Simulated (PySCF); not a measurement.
# Geometry relaxation of C2H8BGe (charge −1)

System: C2H8BGe, charge −1, SMILES C[B](C)[GeH2-].
Method: B3LYP-D3(BJ)/def2-SVP geometry optimisation from the GFN2-xTB point and Hessian, gas phase (PySCF 2.14.0).

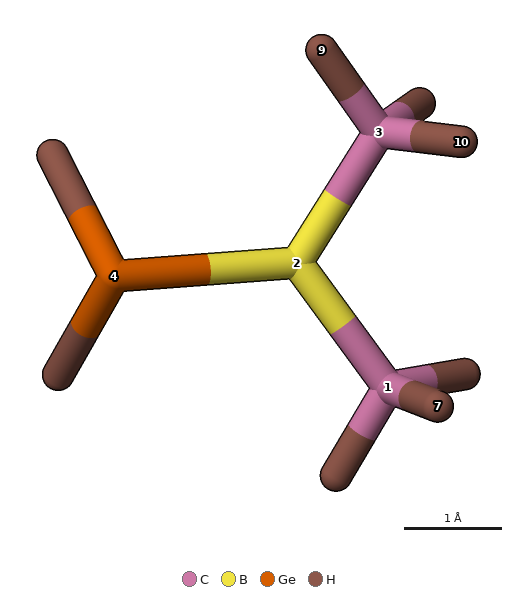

**Figure 1.** The structure as given in the input (stick view, seen on its broad side; atoms are numbered from 1 in the order of the input). Sticks mark near contacts. Bond lengths as drawn: B–C 1.61 Å, B–Ge 2.00 Å, C–H 1.09 to 1.10 Å and Ge–H 1.61 Å.

### The input
```
{"job": {"xc": "B3LYP", "basis": "def2-SVP", "kind": "refine"}, "charge": -1, "multiplicity": 1}
C     -0.718543    -1.347553     0.062773
B      0.143685     0.005180    -0.009642
C     -0.786754     1.313061     0.032241
Ge     1.987426     0.039160    -0.773940
H     -0.112069    -2.247372     0.190792
H     -1.452770    -1.333054     0.875523
H     -1.288680    -1.483004    -0.863955
H     -1.145651     1.485580     1.052419
H     -0.264916     2.222921    -0.273365
H     -1.682362     1.225829    -0.596280
H      2.615394     1.246657     0.080616
H      2.702855    -1.044551     0.172697
```

The first line tells a small driver script what to run in PySCF; the rest is the geometry in Å.

Launched with:
```bash
OMP_NUM_THREADS=1 python <driver script> task.json out
```

### The program's output
```
step      E/eV     max force
  0    -59391.93961   1.2365
  1    -59392.04198   0.4824
  2    -59392.07212   0.4096
  3    -59392.07334   0.2726
  4    -59392.08326   0.1086
  5    -59392.07436   0.4711
  6    -59392.08358   0.1603
  7    -59392.08607   0.0734
  8    -59392.08516   0.1710
  9    -59392.08717   0.1541
 10    -59392.08683   0.0908
 11    -59392.08814   0.0318
 12    -59392.08803   0.1469
 13    -59392.08871   0.0556
 14    -59392.08898   0.0333
 15    -59392.08954   0.0202
 16    -59392.08961   0.0315
 17    -59392.08966   0.0070
```

### Trajectory as extended XYZ (Å, eV, eV/Å), 18 frames, from step=0 to step=17
```
12
Properties=species:S:1:pos:R:3:forces:R:3 step=0 energy=-59391.93961
C    -0.7185   -1.3476    0.0628    0.4850   0.0530   0.2790
B     0.1437    0.0052   -0.0096   -1.1300  -0.0550  -0.4990
C    -0.7868    1.3131    0.0322    0.4790  -0.0320  -0.0080
Ge    1.9874    0.0392   -0.7739    0.8860   0.0500   0.5540
H    -0.1121   -2.2474    0.1908    0.2160  -0.3450   0.0190
H    -1.4528   -1.3331    0.8755   -0.3570   0.0550   0.3170
H    -1.2887   -1.4830   -0.8640   -0.2260   0.0690  -0.3360
H    -1.1457    1.4856    1.0524   -0.1900   0.0170   0.4480
H    -0.2649    2.2229   -0.2734    0.1840   0.3470  -0.0690
H    -1.6824    1.2258   -0.5963   -0.3430  -0.1400  -0.1880
H     2.6154    1.2467    0.0806   -0.0130   0.2150  -0.2700
H     2.7029   -1.0446    0.1727    0.0090  -0.2330  -0.2480
12
Properties=species:S:1:pos:R:3:forces:R:3 step=1 energy=-59392.04198
C    -0.7198   -1.3599    0.0509    0.1020  -0.0090  -0.0160
B     0.1204    0.0005   -0.0900   -0.3550  -0.0270  -0.1020
C    -0.7838    1.3215    0.0058    0.1250  -0.0160  -0.0770
Ge    2.0474    0.0367   -0.7409    0.2220   0.0440   0.4260
H    -0.0996   -2.2650    0.1242    0.0670  -0.1140  -0.0030
H    -1.3908   -1.3414    0.9314   -0.0560   0.0430   0.0450
H    -1.3823   -1.4913   -0.8299   -0.0360   0.0450   0.0070
H    -1.1071    1.4613    1.0533   -0.0470  -0.0290   0.1390
H    -0.2644    2.2426   -0.2901    0.0960   0.1490  -0.0280
H    -1.7153    1.2565   -0.5894   -0.1180  -0.0560  -0.0390
H     2.5976    1.2942    0.0992   -0.0040   0.0460  -0.1850
H     2.6954   -1.0730    0.2254    0.0030  -0.0750  -0.1670
12
Properties=species:S:1:pos:R:3:forces:R:3 step=2 energy=-59392.07212
C    -0.7264   -1.3689    0.0394   -0.2210  -0.1720  -0.0690
B     0.1042   -0.0011   -0.0713   -0.0510  -0.0110  -0.1130
C    -0.7957    1.3249   -0.0164   -0.0610  -0.0010   0.0240
Ge    2.0520    0.0397   -0.6433   -0.0560   0.0230   0.1170
H    -0.1023   -2.2876    0.0276   -0.1710   0.1840   0.0220
H    -1.3382   -1.3767    0.9774    0.1700  -0.0200  -0.2600
H    -1.4688   -1.4501   -0.8013    0.2450   0.0130   0.3280
H    -1.0998    1.4853    1.0401    0.0040  -0.0010  -0.0260
H    -0.2751    2.2415   -0.3397    0.0100   0.0120   0.0100
H    -1.7475    1.2464   -0.5885    0.0570  -0.0080   0.0200
H     2.6484    1.3208    0.0926    0.0320   0.0650  -0.0380
H     2.7469   -1.0915    0.2333    0.0430  -0.0840  -0.0140
12
Properties=species:S:1:pos:R:3:forces:R:3 step=3 energy=-59392.07334
C    -0.7330   -1.3750    0.0331    0.1410   0.1480   0.0270
B     0.0852    0.0012   -0.0582    0.2410   0.0010  -0.0390
C    -0.8084    1.3317   -0.0094   -0.2030   0.0230   0.1070
Ge    2.0391    0.0473   -0.5844   -0.1330  -0.0460  -0.0160
H    -0.1163   -2.2834    0.1004    0.0810  -0.0600   0.0020
H    -1.4065   -1.3570    0.9071   -0.1070  -0.0140   0.1800
H    -1.3979   -1.4894   -0.8385   -0.1740  -0.0280  -0.2080
H    -1.0783    1.5013    1.0612    0.0340   0.0050  -0.2030
H    -0.2914    2.2468   -0.3571   -0.0790  -0.1170   0.0470
H    -1.7852    1.2452   -0.5481    0.2100   0.0480   0.0690
H     2.7003    1.3443    0.0584    0.0050  -0.0410   0.0240
H     2.7902   -1.1303    0.1853   -0.0160   0.0830   0.0110
12
Properties=species:S:1:pos:R:3:forces:R:3 step=4 energy=-59392.08326
C    -0.7344   -1.3723    0.0432    0.0200   0.0820  -0.0070
B     0.0904   -0.0001   -0.0588    0.0950   0.0080   0.0300
C    -0.8064    1.3293   -0.0092    0.1060   0.0210   0.0110
Ge    2.0335    0.0380   -0.5933   -0.0100   0.0550   0.0120
H    -0.1159   -2.2833    0.0699    0.0340  -0.0390  -0.0050
H    -1.3680   -1.3671    0.9523   -0.0170  -0.0080   0.0610
H    -1.4437   -1.4728   -0.8023   -0.0630  -0.0160  -0.0580
H    -1.1588    1.4614    1.0345   -0.0180   0.0050   0.0150
H    -0.2687    2.2551   -0.2829   -0.0340  -0.0620   0.0090
H    -1.7254    1.2654   -0.6256   -0.0730   0.0100  -0.0580
H     2.7001    1.3488    0.0312   -0.0310  -0.0980  -0.0120
H     2.7948   -1.1195    0.1907   -0.0090   0.0430   0.0000
12
Properties=species:S:1:pos:R:3:forces:R:3 step=5 energy=-59392.07436
C    -0.7313   -1.3671    0.0316   -0.2690  -0.1970  -0.0070
B     0.1021   -0.0003   -0.0774   -0.1830   0.0060   0.0800
C    -0.8036    1.3232   -0.0230    0.0950  -0.0360  -0.1100
Ge    2.0466    0.0514   -0.5962    0.0320  -0.1180  -0.0120
H    -0.1071   -2.2833   -0.0239   -0.1790   0.1460   0.0200
H    -1.2887   -1.3928    1.0077    0.2120   0.0020  -0.3810
H    -1.5233   -1.4372   -0.7668    0.3140   0.0120   0.3510
H    -1.1135    1.4985    1.0237   -0.0370  -0.0170   0.1250
H    -0.2831    2.2338   -0.3533    0.0590   0.1130  -0.0140
H    -1.7435    1.2393   -0.6038   -0.0900  -0.0160  -0.0470
H     2.6723    1.3236    0.1073    0.0470   0.1190   0.0280
H     2.7708   -1.1061    0.2240   -0.0010  -0.0150  -0.0320
12
Properties=species:S:1:pos:R:3:forces:R:3 step=6 energy=-59392.08358
C    -0.7306   -1.3669    0.0543    0.0240   0.0070  -0.0180
B     0.0977    0.0032   -0.0521   -0.0270   0.0050  -0.0210
C    -0.8053    1.3283   -0.0103   -0.0360   0.0300   0.0360
Ge    2.0302    0.0535   -0.6093   -0.0270  -0.1390  -0.0350
H    -0.1134   -2.2797    0.0880    0.0220  -0.0130  -0.0060
H    -1.3670   -1.3586    0.9620   -0.0100   0.0010   0.0460
H    -1.4380   -1.4752   -0.7939   -0.0350   0.0080  -0.0220
H    -1.1941    1.4494    1.0242    0.0070   0.0000  -0.0470
H    -0.2660    2.2585   -0.2609   -0.0160  -0.0260   0.0050
H    -1.7078    1.2677   -0.6582    0.0340   0.0010   0.0170
H     2.6988    1.3192    0.0554    0.0600   0.1400   0.0500
H     2.7931   -1.1166    0.1508    0.0030  -0.0120  -0.0040
12
Properties=species:S:1:pos:R:3:forces:R:3 step=7 energy=-59392.08607
C    -0.7294   -1.3659    0.0538   -0.0100  -0.0090  -0.0100
B     0.0960    0.0062   -0.0530   -0.0200  -0.0040  -0.0080
C    -0.8095    1.3298   -0.0158   -0.0560   0.0330   0.0340
Ge    2.0311    0.0496   -0.5998    0.0100  -0.0710  -0.0020
H    -0.1083   -2.2780    0.0568   -0.0080   0.0090  -0.0050
H    -1.3358   -1.3702    0.9842    0.0210  -0.0020  -0.0090
H    -1.4652   -1.4631   -0.7736   -0.0010   0.0040   0.0210
H    -1.2125    1.4456    1.0148    0.0180  -0.0010  -0.0710
H    -0.2684    2.2618   -0.2557   -0.0210  -0.0280   0.0060
H    -1.7041    1.2704   -0.6763    0.0600   0.0020   0.0370
H     2.7119    1.3224    0.0565    0.0170   0.0500   0.0180
H     2.7917   -1.1258    0.1579   -0.0120   0.0160  -0.0100
12
Properties=species:S:1:pos:R:3:forces:R:3 step=8 energy=-59392.08516
C    -0.7335   -1.3683    0.0403   -0.0650  -0.0800   0.0000
B     0.0963    0.0010   -0.0600   -0.0290  -0.0080   0.0050
C    -0.8054    1.3271   -0.0170   -0.0090  -0.0630  -0.0640
Ge    2.0389    0.0332   -0.5894   -0.0300   0.1660  -0.0280
H    -0.1147   -2.2843    0.0019   -0.0700   0.0710   0.0040
H    -1.3045   -1.3886    0.9965    0.0600  -0.0080  -0.1020
H    -1.5032   -1.4438   -0.7636    0.0860   0.0050   0.1120
H    -1.1766    1.4645    1.0177   -0.0200  -0.0040   0.0670
H    -0.2702    2.2492   -0.2882    0.0560   0.0840  -0.0130
H    -1.7161    1.2614   -0.6499   -0.0110  -0.0090  -0.0130
H     2.6993    1.3375    0.0515   -0.0240  -0.0550  -0.0250
H     2.7874   -1.1060    0.2102    0.0550  -0.0990   0.0550
12
Properties=species:S:1:pos:R:3:forces:R:3 step=9 energy=-59392.08717
C    -0.7304   -1.3680    0.0499   -0.1030  -0.0190   0.0070
B     0.0918    0.0054   -0.0619    0.0470   0.0070   0.0440
C    -0.8112    1.3312   -0.0255    0.0340   0.0100  -0.0090
Ge    2.0364    0.0473   -0.5826   -0.0300  -0.0330  -0.0100
H    -0.1079   -2.2796   -0.0027   -0.0600   0.0470   0.0010
H    -1.2785   -1.3912    1.0206    0.0790  -0.0090  -0.1320
H    -1.5196   -1.4442   -0.7347    0.0860  -0.0110   0.1050
H    -1.2253    1.4448    0.9982   -0.0050  -0.0030  -0.0060
H    -0.2651    2.2625   -0.2563   -0.0180  -0.0250   0.0040
H    -1.6945    1.2742   -0.6967   -0.0130   0.0090  -0.0090
H     2.7114    1.3330    0.0651   -0.0020  -0.0210   0.0130
H     2.7905   -1.1324    0.1765   -0.0160   0.0490  -0.0070
12
Properties=species:S:1:pos:R:3:forces:R:3 step=10 energy=-59392.08683
C    -0.7312   -1.3667    0.0569    0.0510   0.0270  -0.0270
B     0.0949    0.0045   -0.0512    0.0040   0.0010  -0.0060
C    -0.8081    1.3300   -0.0177   -0.0460   0.0450   0.0390
Ge    2.0298    0.0477   -0.5974    0.0210  -0.0390   0.0090
H    -0.1139   -2.2797    0.0404    0.0250  -0.0220  -0.0030
H    -1.3167   -1.3775    0.9970   -0.0270  -0.0010   0.0720
H    -1.4827   -1.4558   -0.7536   -0.0540   0.0000  -0.0440
H    -1.2374    1.4357    1.0039    0.0290   0.0010  -0.0860
H    -0.2593    2.2642   -0.2362   -0.0430  -0.0580   0.0110
H    -1.6856    1.2769   -0.7011    0.0530   0.0100   0.0380
H     2.7103    1.3284    0.0509    0.0040   0.0130   0.0070
H     2.7974   -1.1248    0.1580   -0.0150   0.0230  -0.0110
12
Properties=species:S:1:pos:R:3:forces:R:3 step=11 energy=-59392.08814
C    -0.7305   -1.3666    0.0521   -0.0160  -0.0130  -0.0100
B     0.0947    0.0051   -0.0557   -0.0030  -0.0010   0.0030
C    -0.8092    1.3300   -0.0219   -0.0070  -0.0040  -0.0020
Ge    2.0336    0.0457   -0.5914    0.0080   0.0010   0.0050
H    -0.1119   -2.2798    0.0103   -0.0160   0.0150  -0.0010
H    -1.2914   -1.3877    1.0108    0.0200  -0.0030  -0.0200
H    -1.5057   -1.4459   -0.7413    0.0130   0.0000   0.0290
H    -1.2271    1.4444    1.0003   -0.0010  -0.0010  -0.0050
H    -0.2644    2.2607   -0.2526    0.0030   0.0070   0.0010
H    -1.6918    1.2729   -0.6952    0.0060   0.0000   0.0020
H     2.7097    1.3288    0.0616   -0.0040  -0.0070  -0.0010
H     2.7917   -1.1248    0.1729   -0.0040   0.0060  -0.0010
12
Properties=species:S:1:pos:R:3:forces:R:3 step=12 energy=-59392.08803
C    -0.7299   -1.3662    0.0537   -0.0970  -0.0420   0.0170
B     0.0940    0.0060   -0.0597    0.0070  -0.0020   0.0200
C    -0.8100    1.3309   -0.0282   -0.0360   0.0320   0.0070
Ge    2.0355    0.0440   -0.5859   -0.0250   0.0350  -0.0220
H    -0.1110   -2.2792   -0.0190   -0.0590   0.0540   0.0040
H    -1.2553   -1.3969    1.0365    0.0700  -0.0070  -0.1290
H    -1.5370   -1.4362   -0.7131    0.0910  -0.0040   0.1010
H    -1.2554    1.4308    0.9863    0.0240  -0.0030  -0.0670
H    -0.2591    2.2660   -0.2333   -0.0290  -0.0370   0.0080
H    -1.6760    1.2815   -0.7261    0.0460   0.0080   0.0390
H     2.7122    1.3289    0.0632   -0.0050  -0.0160   0.0030
H     2.7896   -1.1268    0.1754    0.0140  -0.0160   0.0180
12
Properties=species:S:1:pos:R:3:forces:R:3 step=13 energy=-59392.08871
C    -0.7300   -1.3663    0.0530   -0.0370  -0.0120  -0.0030
B     0.0941    0.0058   -0.0588    0.0090   0.0010   0.0140
C    -0.8100    1.3307   -0.0265    0.0100  -0.0040  -0.0080
Ge    2.0352    0.0465   -0.5881   -0.0100   0.0030  -0.0040
H    -0.1122   -2.2789   -0.0099   -0.0220   0.0170   0.0000
H    -1.2658   -1.3943    1.0268    0.0310  -0.0030  -0.0460
H    -1.5262   -1.4396   -0.7210    0.0310  -0.0020   0.0430
H    -1.2425    1.4383    0.9900   -0.0040  -0.0010   0.0050
H    -0.2626    2.2632   -0.2441    0.0010   0.0030   0.0000
H    -1.6823    1.2770   -0.7125   -0.0060   0.0020  -0.0060
H     2.7102    1.3284    0.0680   -0.0030  -0.0110   0.0020
H     2.7898   -1.1279    0.1730   -0.0010   0.0070   0.0030
12
Properties=species:S:1:pos:R:3:forces:R:3 step=14 energy=-59392.08898
C    -0.7298   -1.3659    0.0543   -0.0200  -0.0130  -0.0040
B     0.0944    0.0060   -0.0575    0.0010   0.0000   0.0050
C    -0.8099    1.3308   -0.0276    0.0020  -0.0060  -0.0050
Ge    2.0345    0.0471   -0.5888    0.0030  -0.0010   0.0030
H    -0.1135   -2.2788   -0.0153   -0.0160   0.0150   0.0000
H    -1.2581   -1.3967    1.0314    0.0190  -0.0030  -0.0260
H    -1.5314   -1.4369   -0.7134    0.0180   0.0000   0.0280
H    -1.2510    1.4358    0.9856   -0.0020  -0.0010   0.0040
H    -0.2613    2.2638   -0.2391    0.0030   0.0060   0.0000
H    -1.6770    1.2785   -0.7207   -0.0010   0.0000  -0.0020
H     2.7103    1.3271    0.0702   -0.0030  -0.0070   0.0000
H     2.7903   -1.1279    0.1709   -0.0040   0.0080   0.0000
12
Properties=species:S:1:pos:R:3:forces:R:3 step=15 energy=-59392.08954
C    -0.7287   -1.3647    0.0570   -0.0190   0.0020   0.0060
B     0.0944    0.0072   -0.0605    0.0010   0.0000   0.0040
C    -0.8103    1.3317   -0.0340    0.0040   0.0060   0.0010
Ge    2.0356    0.0481   -0.5887   -0.0060   0.0030  -0.0030
H    -0.1162   -2.2767   -0.0422   -0.0020  -0.0020  -0.0030
H    -1.2199   -1.4063    1.0525    0.0110   0.0000  -0.0170
H    -1.5580   -1.4281   -0.6806    0.0110   0.0000   0.0120
H    -1.2785    1.4240    0.9686    0.0010   0.0000  -0.0030
H    -0.2578    2.2681   -0.2213   -0.0040  -0.0070   0.0000
H    -1.6589    1.2860   -0.7499   -0.0030   0.0000  -0.0010
H     2.7097    1.3235    0.0794    0.0010   0.0010   0.0010
H     2.7864   -1.1300    0.1695    0.0030  -0.0040   0.0040
12
Properties=species:S:1:pos:R:3:forces:R:3 step=16 energy=-59392.08961
C    -0.7286   -1.3644    0.0581   -0.0130  -0.0210   0.0000
B     0.0943    0.0075   -0.0599   -0.0020   0.0010  -0.0010
C    -0.8108    1.3318   -0.0367    0.0040  -0.0050  -0.0040
Ge    2.0356    0.0489   -0.5868    0.0050  -0.0020   0.0030
H    -0.1182   -2.2770   -0.0576   -0.0200   0.0240   0.0040
H    -1.2030   -1.4123    1.0616    0.0120  -0.0030  -0.0240
H    -1.5704   -1.4214   -0.6666    0.0200  -0.0020   0.0190
H    -1.2872    1.4228    0.9617   -0.0020   0.0000   0.0080
H    -0.2573    2.2682   -0.2188    0.0040   0.0060  -0.0010
H    -1.6533    1.2870   -0.7595   -0.0050  -0.0010  -0.0030
H     2.7101    1.3230    0.0841   -0.0010  -0.0020   0.0000
H     2.7865   -1.1310    0.1703   -0.0030   0.0040  -0.0020
12
Properties=species:S:1:pos:R:3:forces:R:3 step=17 energy=-59392.08966
C    -0.7287   -1.3644    0.0581    0.0060  -0.0020  -0.0030
B     0.0942    0.0076   -0.0606    0.0010   0.0000   0.0000
C    -0.8107    1.3319   -0.0369    0.0040  -0.0020  -0.0030
Ge    2.0359    0.0483   -0.5871   -0.0010   0.0040  -0.0010
H    -0.1191   -2.2764   -0.0585   -0.0020   0.0040   0.0000
H    -1.2006   -1.4127    1.0616   -0.0010  -0.0010   0.0040
H    -1.5711   -1.4216   -0.6641   -0.0030   0.0000  -0.0020
H    -1.2889    1.4211    0.9608   -0.0020   0.0010   0.0060
H    -0.2570    2.2687   -0.2166    0.0020   0.0030  -0.0010
H    -1.6520    1.2881   -0.7614   -0.0050  -0.0010  -0.0030
H     2.7099    1.3229    0.0834    0.0000  -0.0010   0.0000
H     2.7856   -1.1307    0.1712    0.0010  -0.0020   0.0020
```

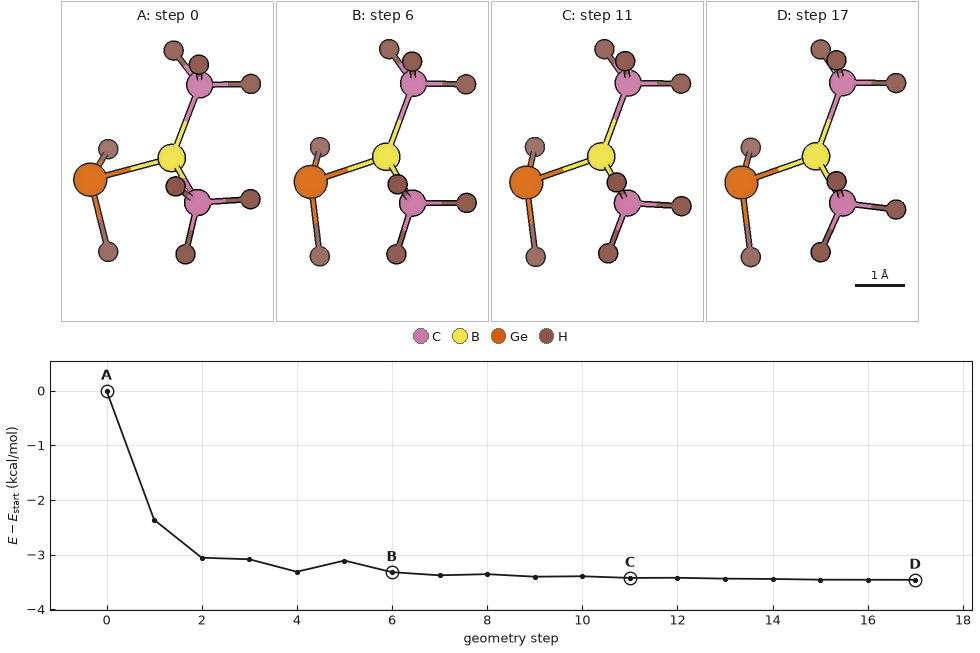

**Figure 2.** Frames of the relaxation (ball-and-stick view, seen at a tilt) above the curves, on which the letters mark them (steps are counted from 0).

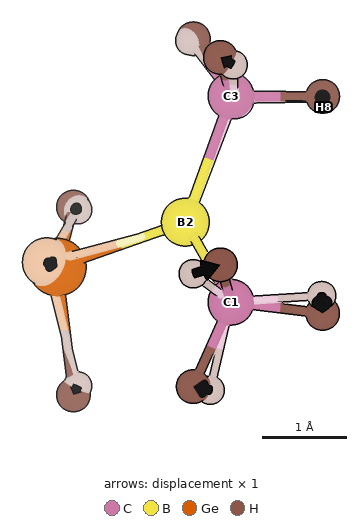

**Figure 3.** Start (faint) and end (solid) with the displacements as black arrows, at true length (ball-and-stick view, seen at a tilt). The two geometries are laid on each other by the best rigid fit. The energy falls by 3.46 kcal/mol in 17 geometry steps. Largest force component: 1.1 eV/Å at the start, 0.006 eV/Å at the end. H7 moves most after the best rigid fit: 0.35 Å. Largest moves by element: H 0.35 Å, Ge 0.19 Å, C 0.07 Å, B 0.07 Å. Among the contacts that change: Ge4–H11 1.607 → 1.590 Å, B2–Ge4 1.996 → 2.012 Å, C1–H6 1.095 → 1.110 Å, C1–H5 1.093 → 1.103 Å. Among the angles that change: H11–Ge4–H12 91.1° → 101.2°, B2–Ge4–H11 99.8° → 108.4°, B2–C1–H6 112.5° → 108.8°. (Atoms are counted from 1 in the order of the input.)

### Key numbers

```csv
quantity,value
outcome,converged
total energy,−2182.619056 hartree
hardware,"1 CPU thread, shared host"
wall time,2 min
peak memory,0.57 GiB
```

Hardware used: one thread of Arm Neoverse V1. The machine was shared with other jobs.
